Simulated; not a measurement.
# SiC/Be2C/MgB2: a contact from a semiconductor to a metal, part 2 of 5

Wanted: barrier heights, local density of states and T(E) for SiC/Be2C/MgB2. The semiconductor is SiC zinc blende(111), undoped, with its far face capped by hydrogen, and the metal is MgB2 AlB2(0001), with Be2C fluorite(111) between them (whole trilayers). After relaxation the nearest pair at the metal is Mg–Be at 2.72 Å, at a slant. The common net has a side of 3.097 Å, which strains the semiconductor by +0.0 %, the layer between by +1.1 % and the metal by +0.9 %, against typed lattice constants near PBE's. The first steps treat the bulk crystals alone.

PBE DFT, plane waves, PAW files (the session's first sound run).

So far. Step 2 (Layer spacing of the electrode, 6 atoms, electrode SiC …): Little changed from the start: no atom moved by 0.005 Å and no cell edge by 0.1 %.

## Step 4: Relaxing the interfaces

System of this step: SiC/Be2C/MgB2. The cell holds 23 atoms: 6 C, 3 Si, 6 Be, 3 Mg, 4 B and 1 H. Its edges and angles: a = 3.097 Å, b = 3.097 Å, c = 37.676 Å, α = 90.0°, β = 90.0°, γ = 120.0°. Vacuum lies along c.

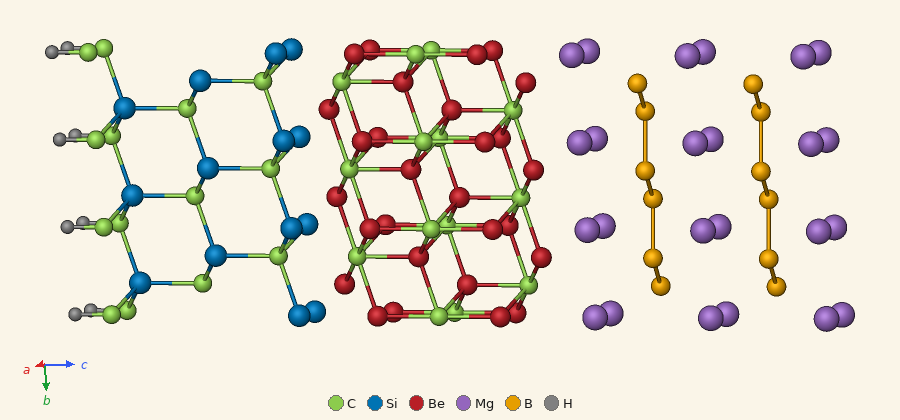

The cell of this step (carbon green, silicon blue, beryllium red, magnesium purple, boron orange, hydrogen grey). Bonds to atoms that aren't drawn are left out. 1×3×1 cells are drawn. Some periodic images of atoms are drawn too.

The bonds at the contact set its dipole, and with it the barrier heights, so the interface is relaxed first in a short slab. The dipole correction removes the field between the unlike outer faces.

Input file input.yaml:

```yaml
crystal:
  lattice:
    - [3.097, 0.0, 0.0]
    - [-1.5485, 2.6820806755, 0.0]
    - [0.0, 0.0, 37.6756679868]
  atoms:
    - { symbol: C, position: [0.0, 0.0, 0.2123386373] }
    - { symbol: Si, position: [0.33333333, 0.66666667, 0.2291191438] }
    - { symbol: C, position: [0.33333333, 0.66666667, 0.2794606633] }
    - { symbol: Si, position: [0.66666667, 0.33333333, 0.2962411698] }
    - { symbol: C, position: [0.66666667, 0.33333333, 0.3465826893] }
    - { symbol: Si, position: [0.0, 0.0, 0.3633631958] }
    - { symbol: Be, position: [0.33333333, 0.66666667, 0.3935942413] }
    - { symbol: C, position: [0.66666667, 0.33333333, 0.4100491081] }
    - { symbol: Be, position: [0.0, 0.0, 0.4265039749] }
    - { symbol: Be, position: [0.66666667, 0.33333333, 0.4594137085] }
    - { symbol: C, position: [0.0, 0.0, 0.4758685753] }
    - { symbol: Be, position: [0.33333333, 0.66666667, 0.4923234421] }
    - { symbol: Be, position: [0.0, 0.0, 0.5252331757] }
    - { symbol: C, position: [0.33333333, 0.66666667, 0.5416880425] }
    - { symbol: Be, position: [0.66666667, 0.33333333, 0.5581429093] }
    - { symbol: Mg, position: [0.0, 0.0, 0.6014261469] }
    - { symbol: B, position: [0.33333333, 0.66666667, 0.6479849509] }
    - { symbol: B, position: [0.66666667, 0.33333333, 0.6479849509] }
    - { symbol: Mg, position: [0.0, 0.0, 0.6945437548] }
    - { symbol: B, position: [0.33333333, 0.66666667, 0.7411025588] }
    - { symbol: B, position: [0.66666667, 0.33333333, 0.7411025588] }
    - { symbol: Mg, position: [0.0, 0.0, 0.7876613627] }
    - { symbol: H, position: [0.0, 0.0, 0.1831420747] }
kpoints:
  mp_grid: { grid: [8, 8, 1] }
scf:
  occupations: { method: fermi_dirac, width: 0.1 }
  max_iter: 150
hamiltonian:
  xc: pbe
efield:
  axis: 3
  dipole_correction: true
relax:
  f_tol: 0.04
  max_steps: 60
output:
  forces: true
```

Started as:

```bash
$ dft run input.yaml --threads 4 --pin off --max-ram 16384MiB --backend cpu --events-out ev --progress --plain --runs-dir out
```

Numbers of over 12 decimals in the logs are rounded to 6 here.

The program printed:

```text
[...]
Crystal: 23 atoms, lattice volume = 312.949 Å³
Basis set: ecut = 420 eV, 6077 PW (Γ), exchange–correlation on 48×48×512 points (8 copies of the dense FFT grid, shifted against one another)
Bands: 69, of which v1, the nominal top of the filled ones, is band 46 counted from 1 (45 counted from 0)
Symmetry: 6 space group operations
[...]
k-points: 10 of 64 (time reversal used)
[...]
SCF iter   1: F=—  HF=-10377.579390 eV  |F-HF|=—  |Δ(HF+E_count)|=         —  Δρ=7.92e-3  dr2=3.25e0  ethr=1.77e-3  p=-0.093 e·Å  D=-5.37e-2 V/Å  ΔV_dip=2.02 eV  dr2_dipole=1.66e0  V_vac-E_F(+/−)=4.01/1.96 eV  ⟨swp⟩=10.9  Hψ=4381  notcnv=0  defer=69
efield: sawtooth ramp at fractional position 0.9354 (placed from the atoms, in the widest stretch of the axis that holds none; the zero of the levels goes with the place), width 0.1000; the density the first Hamiltonian is built on has a dipole p = -0.093 e·Å; the dipole correction subtracts the counter field D = -5.37e-2 V/Å, which shifts the + side's vacuum level by +2.02 eV against the − side's; the planar-averaged density in the ramp window peaks in size at 2.3e-4 e/Å³
[...]
SCF iter   2: F=—  HF=-10377.598865 eV  |F-HF|=—  |Δ(HF+E_count)|=   1.95e-2  Δρ=8.92e-3  dr2=2.53e0  ethr=1.77e-3  p=0.061 e·Å  D=3.54e-2 V/Å  ΔV_dip=-1.33 eV  dr2_dipole=2.79e0  V_vac-E_F(+/−)=3.86/5.20 eV  ⟨swp⟩=3.0  Hψ=1080  notcnv=0  defer=111
[...]
SCF iter  11: F=-10377.391032 eV  HF=-10377.391036 eV  |F-HF|=4.78e-6  |Δ(HF+E_count)|=   3.22e-6  Δρ=3.91e-5  dr2=9.91e-6  ethr=4.40e-8  p=-0.038 e·Å  D=-2.23e-2 V/Å  ΔV_dip=0.84 eV  dr2_dipole=5.46e-8  V_vac-E_F(+/−)=4.14/3.30 eV  ⟨swp⟩=5.0  Hψ=2138  notcnv=0
WARN: efield: at this solve's end the planar-averaged density reaches 3.56e-5 e/Å³ inside the ramp window [0.9089, 0.0619] (bound 1e-5 e/Å³); the window's nearer edge stands 4.57 Å from this solve's nearest atom along the axis. Its work functions, free energy, forces, stress, dipole, levels and responses can be off, and this figure does not tell by how much. A short vacuum, a low `basis.ecutwfc` or `basis.ecutrho_ratio` and negative occupations (`scf.occupations.method`) can put density there. See the manual's quickstart, § The vacuum guard
SCF 1 converged in 11 iterations: F = -10377.391032 eV  dr2 = 9.91e-6
[...]
relax step   1: F+E_penalty+E_count = -10377.39103160 eV  Δ(F+E_penalty+E_count) = +0.000e0 eV  max|allowed force component| = 4.462e0 eV/Å  Δτ_max = 0.0000 Å  (11 SCF iters, dr2 threshold 4.00e-5 eV, accepted)
[...]
SCF iter   1: F=—  HF=-10379.777904 eV  |F-HF|=—  |Δ(HF+E_count)|=         —  Δρ=1.54e-2  dr2=2.47e0  ethr=2.70e-3  p=-0.038 e·Å  D=-2.23e-2 V/Å  ΔV_dip=0.84 eV  dr2_dipole=8.79e-1  V_vac-E_F(+/−)=4.19/3.35 eV  ⟨swp⟩=1.0  Hψ=3195  notcnv=0  defer=60
efield: sawtooth ramp at fractional position 0.9354 (handed on by an earlier solve), width 0.1000; the density the first Hamiltonian is built on has a dipole p = -0.038 e·Å; the dipole correction subtracts the counter field D = -2.23e-2 V/Å, which shifts the + side's vacuum level by +0.84 eV against the − side's; the planar-averaged density in the ramp window peaks in size at 3.2e-5 e/Å³
[...]
SCF iter   2: F=—  HF=-10379.560831 eV  |F-HF|=—  |Δ(HF+E_count)|=   2.17e-1  Δρ=7.12e-3  dr2=3.09e-1  ethr=2.70e-3  p=-0.036 e·Å  D=-2.07e-2 V/Å  ΔV_dip=0.78 eV  dr2_dipole=1.05e-2  V_vac-E_F(+/−)=4.14/3.36 eV  ⟨swp⟩=2.6  Hψ=1024  notcnv=0  defer=60
[...]
SCF iter   7: F=-10379.484337 eV  HF=-10379.484350 eV  |F-HF|=1.34e-5  |Δ(HF+E_count)|=   1.20e-5  Δρ=3.96e-5  dr2=1.74e-5  ethr=1.10e-7  p=-0.046 e·Å  D=-2.64e-2 V/Å  ΔV_dip=0.99 eV  dr2_dipole=1.79e-7  V_vac-E_F(+/−)=4.16/3.16 eV  ⟨swp⟩=3.3  Hψ=2320  notcnv=0
[...]
SCF 2 converged in 7 iterations: F = -10379.484337 eV  dr2 = 1.74e-5
relax step   2: F+E_penalty+E_count = -10379.48433687 eV  Δ(F+E_penalty+E_count) = -2.093e0 eV  max|allowed force component| = 3.526e0 eV/Å  Δτ_max = 0.1946 Å  (7 SCF iters, dr2 threshold 1.00e-4 eV, accepted)
[...]
SCF iter   7: F=-10380.620768 eV  HF=-10380.620801 eV  |F-HF|=3.36e-5  |Δ(HF+E_count)|=   1.69e-5  Δρ=4.39e-5  dr2=2.76e-5  ethr=1.10e-7  p=-0.044 e·Å  D=-2.54e-2 V/Å  ΔV_dip=0.96 eV  dr2_dipole=8.80e-6  V_vac-E_F(+/−)=4.15/3.19 eV  ⟨swp⟩=4.0  Hψ=2497  notcnv=0
[...]
SCF 3 converged in 7 iterations: F = -10380.620768 eV  dr2 = 2.76e-5
relax step   3: F+E_penalty+E_count = -10380.62076766 eV  Δ(F+E_penalty+E_count) = -1.136e0 eV  max|allowed force component| = 1.424e0 eV/Å  Δτ_max = 0.1945 Å  (7 SCF iters, dr2 threshold 1.00e-4 eV, accepted)
[...]
relax step   4: F+E_penalty+E_count = -10381.07056352 eV  Δ(F+E_penalty+E_count) = -4.498e-1 eV  max|allowed force component| = 5.993e-1 eV/Å  Δτ_max = 0.1949 Å  (7 SCF iters, dr2 threshold 1.00e-4 eV, accepted)
[...]
relax step   5: F+E_penalty+E_count = -10381.27039139 eV  Δ(F+E_penalty+E_count) = -1.998e-1 eV  max|allowed force component| = 2.898e-1 eV/Å  Δτ_max = 0.2000 Å  (7 SCF iters, dr2 threshold 5.86e-5 eV, accepted)
[...]
relax step   6: F+E_penalty+E_count = -10381.35886608 eV  Δ(F+E_penalty+E_count) = -8.847e-2 eV  max|allowed force component| = 1.100e-1 eV/Å  Δτ_max = 0.2000 Å  (8 SCF iters, dr2 threshold 1.49e-5 eV, accepted)
[...]
relax step   7: F+E_penalty+E_count = -10381.36517912 eV  Δ(F+E_penalty+E_count) = -6.313e-3 eV  max|allowed force component| = 1.662e-1 eV/Å  Δτ_max = 0.0692 Å  (8 SCF iters, dr2 threshold 1.74e-6 eV, accepted)
[...]
relax step   8: F+E_penalty+E_count = -10381.37026738 eV  Δ(F+E_penalty+E_count) = -5.088e-3 eV  max|allowed force component| = 5.676e-2 eV/Å  Δτ_max = 0.0457 Å  (7 SCF iters, dr2 threshold 3.98e-6 eV, accepted)
SCF iter   1: F=—  HF=-10381.371165 eV  |F-HF|=—  |Δ(HF+E_count)|=         —  Δρ=8.60e-4  dr2=3.08e-3  ethr=6.58e-5  p=-0.052 e·Å  D=-3.03e-2 V/Å  ΔV_dip=1.14 eV  dr2_dipole=7.98e-7  V_vac-E_F(+/−)=4.12/2.99 eV  ⟨swp⟩=2.1  Hψ=1308  notcnv=0  defer=146
[...]
SCF iter   8: F=-10381.370710 eV  HF=-10381.370710 eV  |F-HF|=3.48e-8  |Δ(HF+E_count)|=   1.23e-8  Δρ=1.42e-6  dr2=2.90e-8  ethr=1.10e-10  p=-0.052 e·Å  D=-2.99e-2 V/Å  ΔV_dip=1.13 eV  dr2_dipole=1.17e-8  V_vac-E_F(+/−)=4.12/3.00 eV  ⟨swp⟩=5.0  Hψ=2155  notcnv=0
[...]
SCF 9 converged in 8 iterations: F = -10381.370710 eV  dr2 = 2.90e-8
relax step   9: F+E_penalty+E_count = -10381.37071019 eV  Δ(F+E_penalty+E_count) = -4.428e-4 eV  max|allowed force component| = 2.930e-2 eV/Å  Δτ_max = 0.0094 Å  (8 SCF iters, accepted)
SCF converged after 8 iterations
Free energy (F): -10381.370710 eV
[...]
Internal energy: -10381.243777 eV  (E = F + TS)
E sigma→0 (E₀):  -10381.307244 eV
Entropy (-TS):   -0.126933 eV (-5.519 meV/atom)
Fermi energy:    5.046474 eV
Dipole field:    D = -0.029989 V/Å  (p = -0.051865 e·Å, saw-weighted, corrected)
Work function:   Φ+ = 4.1255 eV (in doubt: plateau slope 1.0e-2 eV/Å)   Φ− = 2.9971 eV
Levels:          The Fermi level and band energies are counted from a zero that moves with the ramp; work functions are not
Vacuum region:   at the solve's end the planar-averaged density reaches 9.36e-5 e/Å³ inside the ramp window [0.9089, 0.0619] (bound 1e-5 e/Å³)
[...]
--- Forces (eV/Å), atoms counted from 1 ---
  atom   1  C     -0.00000000     0.00000000     0.00447737
  atom   2  Si     0.00000000    -0.00000000    -0.00566603
  atom   3  C     -0.00000000     0.00000000     0.01219206
  atom   4  Si     0.00000000    -0.00000000    -0.01676144
  atom   5  C     -0.00000000     0.00000000     0.00851813
  atom   6  Si     0.00000000    -0.00000000    -0.00028604
  atom   7  Be    -0.00000000     0.00000000     0.00240432
  atom   8  C      0.00000000    -0.00000000    -0.00906909
  atom   9  Be     0.00000000    -0.00000000    -0.00423829
  atom  10  Be    -0.00000000     0.00000000     0.02045246
  atom  11  C      0.00000000    -0.00000000     0.00868675
  atom  12  Be     0.00000000    -0.00000000    -0.02031795
  atom  13  Be    -0.00000000     0.00000000     0.00143177
  atom  14  C      0.00000000    -0.00000000     0.00930885
  atom  15  Be     0.00000000    -0.00000000    -0.01235030
  atom  16  Mg    -0.00000000     0.00000000    -0.00278534
  atom  17  B     -0.00000000     0.00000000    -0.01164569
  atom  18  B      0.00000000    -0.00000000     0.01929943
  atom  19  Mg     0.00000000    -0.00000000     0.00065111
  atom  20  B     -0.00000000     0.00000000     0.02929838
  atom  21  B      0.00000000    -0.00000000    -0.02705984
  atom  22  Mg    -0.00000000     0.00000000    -0.00247717
  atom  23  H      0.00000000    -0.00000000    -0.00402830
  max |Σ_I F_I| component: 3.52e-5 eV/Å
--- Relaxed structure (9 steps of the walk, 9 accepted, 0 SCFs on fresh bases) ---
  F+E_penalty+E_count = -10381.37071019 eV   max|allowed force component| = 2.930e-2 eV/Å
  atoms:
    - { symbol: C, position: [-9.830793798845215e-18, 0, 0.190502] }
    - { symbol: Si, position: [0.333333, 0.666667, 0.206331] }
    - { symbol: C, position: [0.333333, 0.666667, 0.256676] }
    - { symbol: Si, position: [0.666667, 0.333333, 0.273421] }
    - { symbol: C, position: [0.666667, 0.333333, 0.323904] }
    - { symbol: Si, position: [-1.0401509733251817e-17, 0, 0.340259] }
    - { symbol: Be, position: [0.333333, 0.666667, 0.401505] }
    - { symbol: C, position: [0.666667, 0.333333, 0.418415] }
    - { symbol: Be, position: [2.366224399964088e-18, 0, 0.431760] }
    - { symbol: Be, position: [0.666667, 0.333333, 0.467059] }
    - { symbol: C, position: [4.2893616619409435e-18, 0, 0.485396] }
    - { symbol: Be, position: [0.333333, 0.666667, 0.499299] }
    - { symbol: Be, position: [4.055353724580512e-18, 0, 0.534241] }
    - { symbol: C, position: [0.333333, 0.666667, 0.552978] }
    - { symbol: Be, position: [0.666667, 0.333333, 0.563954] }
    - { symbol: Mg, position: [7.564351348718045e-18, 0, 0.618228] }
    - { symbol: B, position: [0.333333, 0.666667, 0.660885] }
    - { symbol: B, position: [0.666667, 0.333333, 0.659609] }
    - { symbol: Mg, position: [5.434484605544188e-18, 0, 0.706615] }
    - { symbol: B, position: [0.333333, 0.666667, 0.752311] }
    - { symbol: B, position: [0.666667, 0.333333, 0.752937] }
    - { symbol: Mg, position: [4.398401431105085e-18, 0, 0.797431] }
    - { symbol: H, position: [-9.898726517223833e-18, 0, 0.161155] }
```

Wall time 39 s (4 threads of Arm Neoverse V2, shared host); peak memory 0.84 GiB; 2.5 min of CPU time.

Relaxation path:

```csv
step,energy less that of the first step (eV),largest force component (eV/Å)
1,0.0000,4.4621
2,-2.0933,3.5256
3,-3.2297,1.4239
4,-3.6795,0.5993
5,-3.8794,0.2898
6,-3.9678,0.1100
7,-3.9741,0.1662
8,-3.9792,0.0568
9,-3.9797,0.0293
```

The run keeps the 6 symmetry operations that it works with, so distortions that break them were not tested.

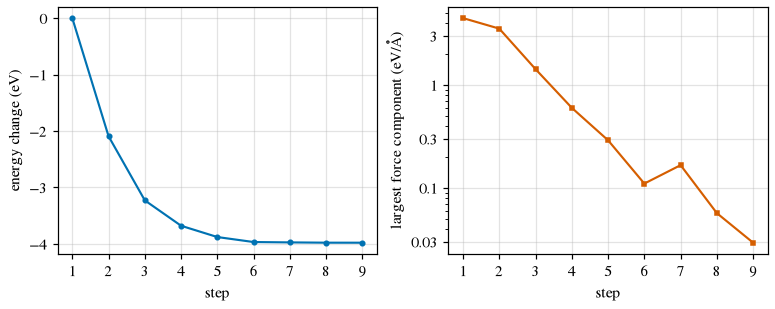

Energy and largest force along the relaxation.

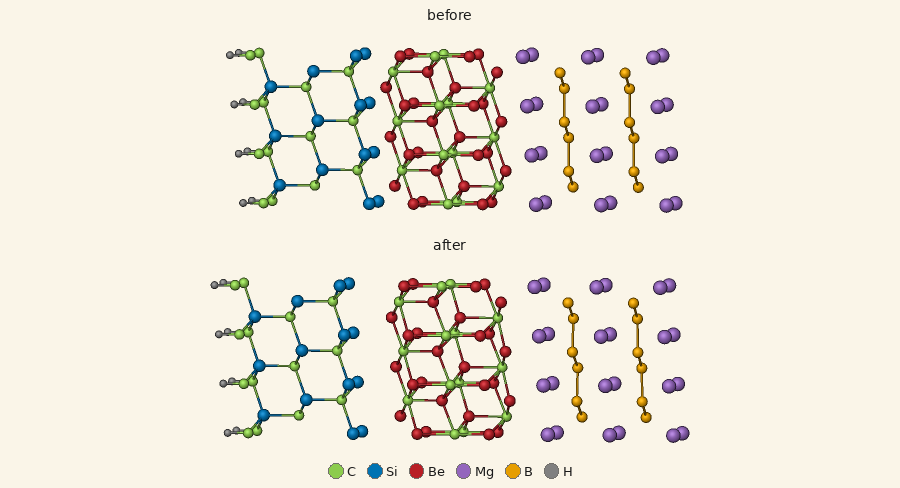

Before and after, at one scale. Bonds to atoms that aren't drawn are left out.

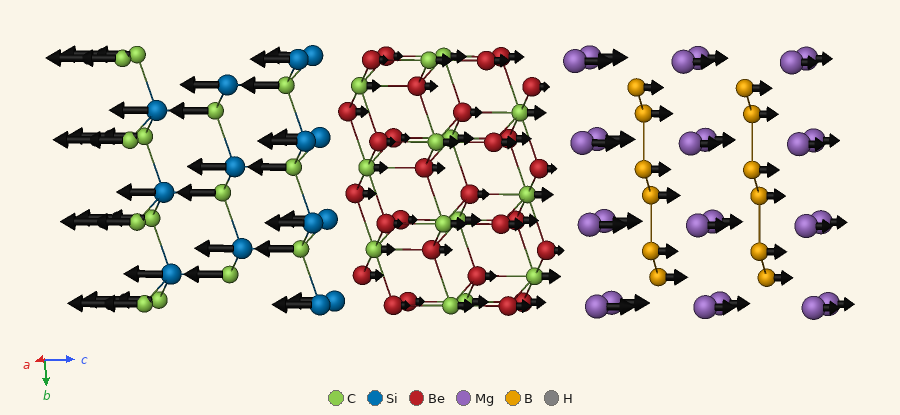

Displacements in the relaxation, exaggerated; the longest in the cell stands for 0.87 Å. Bonds to atoms that aren't drawn are left out. 1×3×1 cells are drawn. Some periodic images of atoms are drawn too.

The atoms that moved most (Å):

```csv
atom,dx,dy,dz,length
Si6,0.000,0.000,-0.870,0.870
Si4,0.000,0.000,-0.860,0.860
Si2,0.000,0.000,-0.859,0.859
C3,0.000,0.000,-0.858,0.858
C5,0.000,0.000,-0.854,0.854
H23,0.000,0.000,-0.828,0.828
C1,0.000,0.000,-0.823,0.823
Mg16,0.000,0.000,0.633,0.633
```

Final coordinates:

```cif
data_structure
_symmetry_space_group_name_H-M 'P 1'
_symmetry_Int_Tables_number 1
_cell_length_a 3.0970
_cell_length_b 3.0970
_cell_length_c 37.6757
_cell_angle_alpha 90.000
_cell_angle_beta 90.000
_cell_angle_gamma 120.000
_cell_volume 312.95
loop_
_atom_site_label
_atom_site_type_symbol
_atom_site_fract_x
_atom_site_fract_y
_atom_site_fract_z
_atom_site_occupancy
C1 C 0.00000 0.00000 0.19050 1
Si2 Si 0.33333 0.66667 0.20633 1
C3 C 0.33333 0.66667 0.25668 1
Si4 Si 0.66667 0.33333 0.27342 1
C5 C 0.66667 0.33333 0.32390 1
Si6 Si 0.00000 0.00000 0.34026 1
Be7 Be 0.33333 0.66667 0.40151 1
C8 C 0.66667 0.33333 0.41842 1
Be9 Be 0.00000 0.00000 0.43176 1
Be10 Be 0.66667 0.33333 0.46706 1
C11 C 0.00000 0.00000 0.48540 1
Be12 Be 0.33333 0.66667 0.49930 1
Be13 Be 0.00000 0.00000 0.53424 1
C14 C 0.33333 0.66667 0.55298 1
Be15 Be 0.66667 0.33333 0.56395 1
Mg16 Mg 0.00000 0.00000 0.61823 1
B17 B 0.33333 0.66667 0.66089 1
B18 B 0.66667 0.33333 0.65961 1
Mg19 Mg 0.00000 0.00000 0.70661 1
B20 B 0.33333 0.66667 0.75231 1
B21 B 0.66667 0.33333 0.75294 1
Mg22 Mg 0.00000 0.00000 0.79743 1
H23 H 0.00000 0.00000 0.16115 1
```

Numbers from this step:

```
free energy  : -10381.3707 eV
Fermi energy : 5.046 eV
```

The largest force component on a free atom ends at 0.029 eV/Å. At one or more of this run's solves the program warned of density in the dipole ramp over its bound, where dipole, forces and levels can be off.

(Continued in part 3 of 5.)

[Logs are printed without paths, hosts, clocks, repeated set-up lines and the standing remarks that a program may print on its own settings, such as how far it seeks lower states.]

[Hosts, paths, dates, database ids (printed as entryN), source tags and the programs' standing remarks are cut or masked in the printed files.]
